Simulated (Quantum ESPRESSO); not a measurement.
# NiO: cost and accuracy of the k mesh

Aim: see how far moments and order energies of NiO move with the k mesh, and what each rung costs.

Calculated with Quantum ESPRESSO 7.5; PBE; plane waves with GBRV 1.5 PBE potentials, no spin-orbit coupling (settings of the first rung).

### 1. The structure

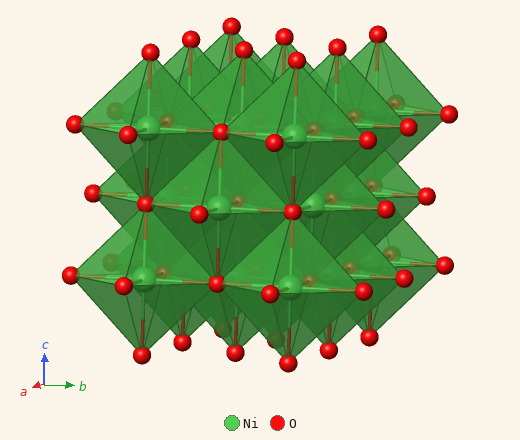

Start, viewed slightly off an axis; nickel green, oxygen red. 2×1×1 cells are drawn. This picture shows the conventional cell, with its axes. Some periodic images of atoms are drawn too.

The cell comes from the Crystallography Open Database.

### 2. Rung 1, start ferro +

File pw.in:

```
&CONTROL
  calculation = 'scf'
  prefix = 'pwscf'
  outdir = './tmp'
  pseudo_dir = './pseudo'
  disk_io = 'nowf'
/
&SYSTEM
  ibrav = 0
  celldm(1) = 8
  nat = 2
  ntyp = 2
  ecutwfc = 40
  ecutrho = 280
  nbnd = 20
  occupations = 'smearing'
  smearing = 'fd'
  degauss = 0.00734986
  nspin = 2
  starting_magnetization(1) = 0.1111
  starting_magnetization(2) = 0
/
&ELECTRONS
  conv_thr = 4d-09
  electron_maxstep = 150
  mixing_beta = 0.3
/
ATOMIC_SPECIES
Ni     58.6934 ni_pbe_v1.4.uspp.F.UPF
O      15.9990 o_pbe_v1.2.uspp.F.UPF
CELL_PARAMETERS alat
   0.0000000000000    0.4927228531442    0.4927228531442
   0.4927228531442    0.0000000000000    0.4927228531442
   0.4927228531442    0.4927228531442    0.0000000000000
ATOMIC_POSITIONS crystal
Ni      0.0000000000    0.0000000000    0.0000000000
O       0.5000000000    0.5000000000    0.5000000000
K_POINTS automatic
4 4 4 0 0 0
```

The run is started by

```bash
$ OMP_NUM_THREADS=1 mpirun -n 2 pw.x -nk 2 -in pw.in > pw.out
```

The log of the run:

```text
Program PWSCF v.7.5 starts

     Message from routine setup:
     using ibrav=0 with symmetry is DISCOURAGED, use correct ibrav instead

     K-points division:     npool     =       2
     Subspace diagonalization in iterative solution of the eigenvalue problem:

     bravais-lattice index     =            0
     lattice parameter (alat)  =       8.0000  a.u.
     unit-cell volume          =     122.4921 (a.u.)^3
     number of atoms/cell      =            2
     number of atomic types    =            2
     number of electrons       =        24.00
     number of Kohn-Sham states=           20
     kinetic-energy cutoff     =      40.0000  Ry
     charge density cutoff     =     280.0000  Ry
     scf convergence threshold =      4.0E-09
     mixing beta               =       0.3000
     number of iterations used =            8  plain     mixing
     Exchange-correlation= SLA  PW   PBE  PBE
                           (   1   4   3   4   0   0   0)

     celldm(1)=   8.000000  celldm(2)=   0.000000  celldm(3)=   0.000000
     celldm(4)=   0.000000  celldm(5)=   0.000000  celldm(6)=   0.000000

     crystal axes: (cart. coord. in units of alat)
               a(1) = (   0.000000   0.492723   0.492723 )
               a(2) = (   0.492723   0.000000   0.492723 )
               a(3) = (   0.492723   0.492723   0.000000 )

     reciprocal axes: (cart. coord. in units 2 pi/alat)
               b(1) = ( -1.014769  1.014769  1.014769 )
               b(2) = (  1.014769 -1.014769  1.014769 )
               b(3) = (  1.014769  1.014769 -1.014769 )

     PseudoPot. # 1 for Ni read from file:
     ni_pbe_v1.4.uspp.F.UPF
     Pseudo is Ultrasoft + core correction, Zval = 18.0

     PseudoPot. # 2 for O  read from file:
     o_pbe_v1.2.uspp.F.UPF
     Pseudo is Ultrasoft + core correction, Zval =  6.0

     atomic species   valence    mass     pseudopotential
     Ni               18.00    58.69340     Ni( 1.00)
     O                 6.00    15.99900     O ( 1.00)

     Starting magnetic structure
     atomic species   magnetization
     Ni              0.111
     O               0.000

     48 Sym. Ops., with inversion, found

   Cartesian axes

     site n.     atom                  positions (alat units)
         1        Ni     tau(   1) = (   0.0000000   0.0000000   0.0000000  )
         2        O      tau(   2) = (   0.4927229   0.4927229   0.4927229  )

     number of k points=     8  Fermi-Dirac smearing, width (Ry)=  0.0073
                       cart. coord. in units 2pi/alat
        k(    1) = (   0.0000000   0.0000000   0.0000000), wk =   0.0156250
        k(    2) = (   0.2536923   0.2536923  -0.2536923), wk =   0.1250000
        k(    3) = (  -0.5073846  -0.5073846   0.5073846), wk =   0.0625000
        k(    4) = (   0.5073846   0.0000000   0.0000000), wk =   0.0937500
        k(    5) = (  -0.2536923  -0.7610769   0.7610769), wk =   0.3750000
        k(    6) = (   0.0000000  -0.5073846   0.5073846), wk =   0.1875000
        k(    7) = (  -1.0147692   0.0000000   0.0000000), wk =   0.0468750
        k(    8) = (  -1.0147692   0.5073846   0.0000000), wk =   0.0937500

     Dense  grid:     9721 G-vectors     FFT dimensions: (  30,  30,  30)

     Smooth grid:     4279 G-vectors     FFT dimensions: (  24,  24,  24)

     Check: negative core charge=   -0.000014
     Generating pointlists ...
     new r_m :   0.2032 (alat units)  1.6260 (a.u.) for type    1
     new r_m :   0.2032 (alat units)  1.6260 (a.u.) for type    2

     Initial potential from superposition of free atoms

     starting charge      22.0000, renormalised to      24.0000
     Starting wfcs are   17 randomized atomic wfcs +    3 random wfcs

     Self-consistent Calculation

     iteration #  1     ecut=    40.00 Ry     beta= 0.30
     Davidson diagonalization with overlap
     ethr =  1.00E-02,  avg # of iterations =  6.3

     total energy              =    -365.34232735 Ry
     estimated scf accuracy    <      33.40673194 Ry

     total magnetization       =     1.28 Bohr mag/cell
     absolute magnetization    =     1.29 Bohr mag/cell

     iteration #  2     ecut=    40.00 Ry     beta= 0.30
     Davidson diagonalization with overlap
     ethr =  1.00E-02,  avg # of iterations =  3.1

     total energy              =    -374.43484943 Ry
     estimated scf accuracy    <      12.96027005 Ry

     total magnetization       =     0.20 Bohr mag/cell
     absolute magnetization    =     0.22 Bohr mag/cell

     [... further iterations left out ...]

     iteration # 13     ecut=    40.00 Ry     beta= 0.30
     Davidson diagonalization with overlap
     ethr =  2.91E-10,  avg # of iterations =  1.0

     total energy              =    -375.50636838 Ry
     estimated scf accuracy    <       0.00000004 Ry

     total magnetization       =     1.39 Bohr mag/cell
     absolute magnetization    =     1.40 Bohr mag/cell

     iteration # 14     ecut=    40.00 Ry     beta= 0.30
     Davidson diagonalization with overlap
     ethr =  1.85E-10,  avg # of iterations =  1.1

     Magnetic moment per site  (integrated on atomic sphere of radius R)
     atom   1 (R=0.203)  charge= 15.6910  magn=  1.1437
     atom   2 (R=0.203)  charge=  5.6529  magn=  0.2032

     End of self-consistent calculation

     [... lines left out ...]
     the Fermi energy is    14.3987 ev

!    total energy              =    -375.50636893 Ry
     estimated scf accuracy    <          5.4E-10 Ry
     smearing contrib. (-TS)   =      -0.00221422 Ry
     internal energy E=F+TS    =    -375.50415471 Ry

     The total energy is F=E-TS. E is the sum of the following terms:
     one-electron contribution =    -216.48515260 Ry
     hartree contribution      =     123.09316375 Ry
     xc contribution           =     -42.88885835 Ry
     ewald contribution        =    -239.22330751 Ry

     total magnetization       =     1.39 Bohr mag/cell
     absolute magnetization    =     1.40 Bohr mag/cell

     convergence has been achieved in  14 iterations

=------------------------------------------------------------------------------=
   JOB DONE.
=------------------------------------------------------------------------------=
```

Run time: 4 s. Hardware: 2 MPI ranks of Arm Neoverse V1, shared host; peak memory 0.13 GiB.

Spin moment in the atom's sphere by atom:

```tsv
atom	spin moment in the atom's sphere (μB)
Ni1	1.14
O2	0.20
```

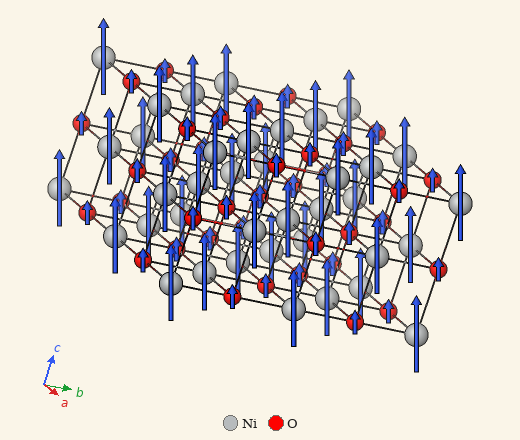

Spin moment in the atom's sphere as arrows, the longest 1.14 μB. Up and down stand for the sign. Arrows give size and sign along the axis of quantisation, drawn up and down the page. Each arrow also spans its atom, so small moments look longer than they are. 2×2×1 conventional cells are drawn. Some periodic images of atoms are drawn too.

Numbers from this step:

* magnetization: 1.387 μB
* final state: ferromagnetic

### 3. Rung 1, start antiferro q=(0,1/2,1/2) +-

The wavevector q is in fractions of the reciprocal vectors of the crystal's primitive cell, as the cells of these inputs are built from it; moments change sign between cells as cos(2π q·R).

File pw.in:

```
&CONTROL
  calculation = 'scf'
  prefix = 'pwscf'
  outdir = './tmp'
  pseudo_dir = './pseudo'
  disk_io = 'nowf'
/
&SYSTEM
  ibrav = 0
  celldm(1) = 8
  nat = 4
  ntyp = 3
  ecutwfc = 40
  ecutrho = 280
  nbnd = 33
  occupations = 'smearing'
  smearing = 'fd'
  degauss = 0.00734986
  nspin = 2
  starting_magnetization(1) = 0.1111
  starting_magnetization(2) = -0.1111
  starting_magnetization(3) = 0
/
&ELECTRONS
  conv_thr = 8d-09
  electron_maxstep = 150
  mixing_beta = 0.3
/
ATOMIC_SPECIES
Ni1    58.6934 ni_pbe_v1.4.uspp.F.UPF
Ni2    58.6934 ni_pbe_v1.4.uspp.F.UPF
O      15.9990 o_pbe_v1.2.uspp.F.UPF
CELL_PARAMETERS alat
   0.0000000000000    0.4927228531442    0.4927228531442
   0.9854457062883    0.0000000000000    0.9854457062883
   0.9854457062883    0.4927228531442    0.4927228531442
ATOMIC_POSITIONS crystal
Ni1     0.0000000000    0.0000000000    0.0000000000
Ni2     0.0000000000    0.5000000000    0.0000000000
O       0.5000000000    0.0000000000    0.5000000000
O       0.5000000000    0.5000000000    0.5000000000
K_POINTS automatic
4 2 4 0 0 0
```

The log of the run:

```text
     [... lines left out ...]
Program PWSCF v.7.5 starts
     [... lines left out ...]
     number of atoms/cell      =            4
     [... lines left out ...]
     number of electrons       =        48.00
     number of Kohn-Sham states=           33
     kinetic-energy cutoff     =      40.0000  Ry
     charge density cutoff     =     280.0000  Ry
     scf convergence threshold =      8.0E-09
     [... lines left out ...]
     16 Sym. Ops., with inversion, found
     [... lines left out ...]
     number of k points=    10  Fermi-Dirac smearing, width (Ry)=  0.0073
     [... lines left out ...]
     iteration # 16     ecut=    40.00 Ry     beta= 0.30
     [... lines left out ...]
     Magnetic moment per site  (integrated on atomic sphere of radius R)
     atom   1 (R=0.203)  charge= 15.6892  magn=  1.1452
     atom   2 (R=0.203)  charge= 15.6892  magn= -1.1452
     atom   3 (R=0.203)  charge=  5.6538  magn= -0.0715
     atom   4 (R=0.203)  charge=  5.6538  magn=  0.0715
     [... lines left out ...]
     the Fermi energy is    14.3357 ev
!    total energy              =    -751.00922815 Ry
     estimated scf accuracy    <          2.8E-09 Ry
     smearing contrib. (-TS)   =      -0.00431169 Ry
     [... lines left out ...]
     total magnetization       =    -0.00 Bohr mag/cell
     absolute magnetization    =     2.57 Bohr mag/cell
     convergence has been achieved in  16 iterations
```

The job ended after 20 s (2 MPI ranks; peak memory 0.2 GiB).

Spin moment in the atom's sphere by atom:

```tsv
atom	spin moment in the atom's sphere (μB)
Ni1	1.15
Ni2	-1.15
O3	-0.07
O4	0.07
```

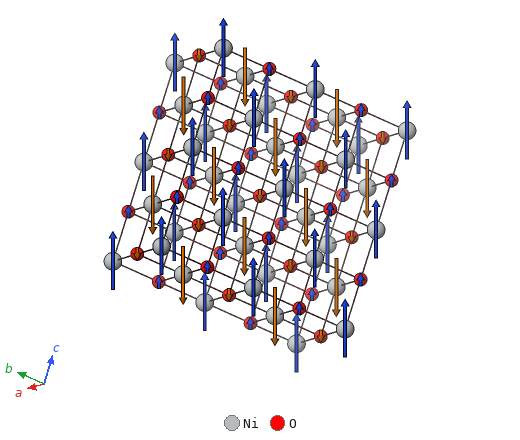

Spin moment in the atom's sphere as arrows, the longest 1.15 μB. Up and down stand for the sign. Arrows give size and sign along the axis of quantisation, drawn up and down the page. Each arrow also spans its atom, so small moments look longer than they are. The two directions have two colours. 1×2×2 conventional cells are drawn. Some periodic images of atoms are drawn too.

Numbers from this step:

| Property | Result |
| --- | --- |
| magnetization | 0 μB |
| final state | antiferromagnetic |

### 4. Rung 3, start ferro +

File pw.in:

```
&CONTROL
  calculation = 'scf'
  prefix = 'pwscf'
  outdir = './tmp'
  pseudo_dir = './pseudo'
  disk_io = 'nowf'
/
&SYSTEM
  ibrav = 0
  celldm(1) = 8
  nat = 2
  ntyp = 2
  ecutwfc = 40
  ecutrho = 280
  nbnd = 20
  occupations = 'smearing'
  smearing = 'fd'
  degauss = 0.00734986
  nspin = 2
  starting_magnetization(1) = 0.1111
  starting_magnetization(2) = 0
/
&ELECTRONS
  conv_thr = 4d-09
  electron_maxstep = 150
  mixing_beta = 0.3
/
ATOMIC_SPECIES
Ni     58.6934 ni_pbe_v1.4.uspp.F.UPF
O      15.9990 o_pbe_v1.2.uspp.F.UPF
CELL_PARAMETERS alat
   0.0000000000000    0.4927228531442    0.4927228531442
   0.4927228531442    0.0000000000000    0.4927228531442
   0.4927228531442    0.4927228531442    0.0000000000000
ATOMIC_POSITIONS crystal
Ni      0.0000000000    0.0000000000    0.0000000000
O       0.5000000000    0.5000000000    0.5000000000
K_POINTS automatic
6 6 6 0 0 0
```

The log of the run:

```text
     [... lines left out ...]
Program PWSCF v.7.5 starts
     [... lines left out ...]
     number of atoms/cell      =            2
     [... lines left out ...]
     number of electrons       =        24.00
     number of Kohn-Sham states=           20
     kinetic-energy cutoff     =      40.0000  Ry
     charge density cutoff     =     280.0000  Ry
     scf convergence threshold =      4.0E-09
     [... lines left out ...]
     48 Sym. Ops., with inversion, found
     [... lines left out ...]
     number of k points=    16  Fermi-Dirac smearing, width (Ry)=  0.0073
     [... lines left out ...]
     iteration # 17     ecut=    40.00 Ry     beta= 0.30
     [... lines left out ...]
     Magnetic moment per site  (integrated on atomic sphere of radius R)
     atom   1 (R=0.203)  charge= 15.7070  magn=  0.6750
     atom   2 (R=0.203)  charge=  5.6359  magn=  0.0939
     [... lines left out ...]
     the Fermi energy is    14.3452 ev
!    total energy              =    -375.49887306 Ry
     estimated scf accuracy    <          3.2E-09 Ry
     smearing contrib. (-TS)   =      -0.00591343 Ry
     [... lines left out ...]
     total magnetization       =     0.79 Bohr mag/cell
     absolute magnetization    =     0.80 Bohr mag/cell
     convergence has been achieved in  17 iterations
```

Wall time 7.3 s (2 MPI ranks); peak memory 0.14 GiB; 14 s of CPU time.

Read from the output:

- magnetization: 0.792 μB
- final state: ferromagnetic
- largest moment: 0.6750 μB

### 5. Rung 3, start antiferro q=(0,1/2,1/2) +-

File pw.in:

```
&CONTROL
  calculation = 'scf'
  prefix = 'pwscf'
  outdir = './tmp'
  pseudo_dir = './pseudo'
  disk_io = 'nowf'
/
&SYSTEM
  ibrav = 0
  celldm(1) = 8
  nat = 4
  ntyp = 3
  ecutwfc = 40
  ecutrho = 280
  nbnd = 33
  occupations = 'smearing'
  smearing = 'fd'
  degauss = 0.00734986
  nspin = 2
  starting_magnetization(1) = 0.1111
  starting_magnetization(2) = -0.1111
  starting_magnetization(3) = 0
/
&ELECTRONS
  conv_thr = 8d-09
  electron_maxstep = 150
  mixing_beta = 0.3
/
ATOMIC_SPECIES
Ni1    58.6934 ni_pbe_v1.4.uspp.F.UPF
Ni2    58.6934 ni_pbe_v1.4.uspp.F.UPF
O      15.9990 o_pbe_v1.2.uspp.F.UPF
CELL_PARAMETERS alat
   0.0000000000000    0.4927228531442    0.4927228531442
   0.9854457062883    0.0000000000000    0.9854457062883
   0.9854457062883    0.4927228531442    0.4927228531442
ATOMIC_POSITIONS crystal
Ni1     0.0000000000    0.0000000000    0.0000000000
Ni2     0.0000000000    0.5000000000    0.0000000000
O       0.5000000000    0.0000000000    0.5000000000
O       0.5000000000    0.5000000000    0.5000000000
K_POINTS automatic
6 3 6 0 0 0
```

The log of the run:

```text
     [... lines left out ...]
Program PWSCF v.7.5 starts
     [... lines left out ...]
     number of atoms/cell      =            4
     [... lines left out ...]
     number of electrons       =        48.00
     number of Kohn-Sham states=           33
     kinetic-energy cutoff     =      40.0000  Ry
     charge density cutoff     =     280.0000  Ry
     scf convergence threshold =      8.0E-09
     [... lines left out ...]
     16 Sym. Ops., with inversion, found
     [... lines left out ...]
     number of k points=    20  Fermi-Dirac smearing, width (Ry)=  0.0073
     [... lines left out ...]
     iteration # 26     ecut=    40.00 Ry     beta= 0.30
     [... lines left out ...]
     Magnetic moment per site  (integrated on atomic sphere of radius R)
     atom   1 (R=0.203)  charge= 15.7029  magn=  0.7869
     atom   2 (R=0.203)  charge= 15.7030  magn= -0.7869
     atom   3 (R=0.203)  charge=  5.6396  magn= -0.0434
     atom   4 (R=0.203)  charge=  5.6396  magn=  0.0434
     [... lines left out ...]
     the Fermi energy is    14.3599 ev
!    total energy              =    -750.99592794 Ry
     estimated scf accuracy    <          2.2E-09 Ry
     smearing contrib. (-TS)   =      -0.01252870 Ry
     [... lines left out ...]
     total magnetization       =     0.00 Bohr mag/cell
     absolute magnetization    =     1.74 Bohr mag/cell
     convergence has been achieved in  26 iterations
```

Wall time 54 s (2 MPI ranks); peak memory 0.21 GiB.

Read from the output:

```yaml
magnetization: 0 μB
final_state: antiferromagnetic
largest_moment: 0.7869 μB
```

### 6. Rung 4, start ferro +

File pw.in:

```
&CONTROL
  calculation = 'scf'
  prefix = 'pwscf'
  outdir = './tmp'
  pseudo_dir = './pseudo'
  disk_io = 'nowf'
/
&SYSTEM
  ibrav = 0
  celldm(1) = 8
  nat = 2
  ntyp = 2
  ecutwfc = 40
  ecutrho = 280
  nbnd = 20
  occupations = 'smearing'
  smearing = 'fd'
  degauss = 0.00734986
  nspin = 2
  starting_magnetization(1) = 0.1111
  starting_magnetization(2) = 0
/
&ELECTRONS
  conv_thr = 4d-09
  electron_maxstep = 150
  mixing_beta = 0.3
/
ATOMIC_SPECIES
Ni     58.6934 ni_pbe_v1.4.uspp.F.UPF
O      15.9990 o_pbe_v1.2.uspp.F.UPF
CELL_PARAMETERS alat
   0.0000000000000    0.4927228531442    0.4927228531442
   0.4927228531442    0.0000000000000    0.4927228531442
   0.4927228531442    0.4927228531442    0.0000000000000
ATOMIC_POSITIONS crystal
Ni      0.0000000000    0.0000000000    0.0000000000
O       0.5000000000    0.5000000000    0.5000000000
K_POINTS automatic
8 8 8 0 0 0
```

The log of the run:

```text
     [... lines left out ...]
Program PWSCF v.7.5 starts
     [... lines left out ...]
     number of atoms/cell      =            2
     [... lines left out ...]
     number of electrons       =        24.00
     number of Kohn-Sham states=           20
     kinetic-energy cutoff     =      40.0000  Ry
     charge density cutoff     =     280.0000  Ry
     scf convergence threshold =      4.0E-09
     [... lines left out ...]
     48 Sym. Ops., with inversion, found
     [... lines left out ...]
     number of k points=    29  Fermi-Dirac smearing, width (Ry)=  0.0073
     [... lines left out ...]
     iteration # 16     ecut=    40.00 Ry     beta= 0.30
     [... lines left out ...]
     Magnetic moment per site  (integrated on atomic sphere of radius R)
     atom   1 (R=0.203)  charge= 15.6901  magn=  1.0985
     atom   2 (R=0.203)  charge=  5.6523  magn=  0.1914
     [... lines left out ...]
     the Fermi energy is    14.3541 ev
!    total energy              =    -375.50121500 Ry
     estimated scf accuracy    <          2.4E-09 Ry
     smearing contrib. (-TS)   =      -0.00440445 Ry
     [... lines left out ...]
     total magnetization       =     1.32 Bohr mag/cell
     absolute magnetization    =     1.33 Bohr mag/cell
     convergence has been achieved in  16 iterations
```

Wall time 10 s (2 MPI ranks); peak memory 0.14 GiB.

Numbers from this step:

| Item | Value |
| --- | --- |
| magnetization | 1.325 μB |
| final state | ferromagnetic |
| largest moment | 1.098 μB |

(Part 1 of 2 ends here.)

[Logs and program files are shortened in this print: banners, set-up blocks, solver, clock and traceback lines can be left out without a mark of their own.]

[Logs are printed without paths, hosts, clocks, repeated set-up lines and the standing remarks that a program may print on its own settings, such as how far it seeks lower states.]

[Hosts, paths, dates, database ids (printed as entryN), source tags and the programs' standing remarks are cut or masked in the printed files.]

[Where a cell is said to come from a database of computed structures, the database is the Materials Project.]
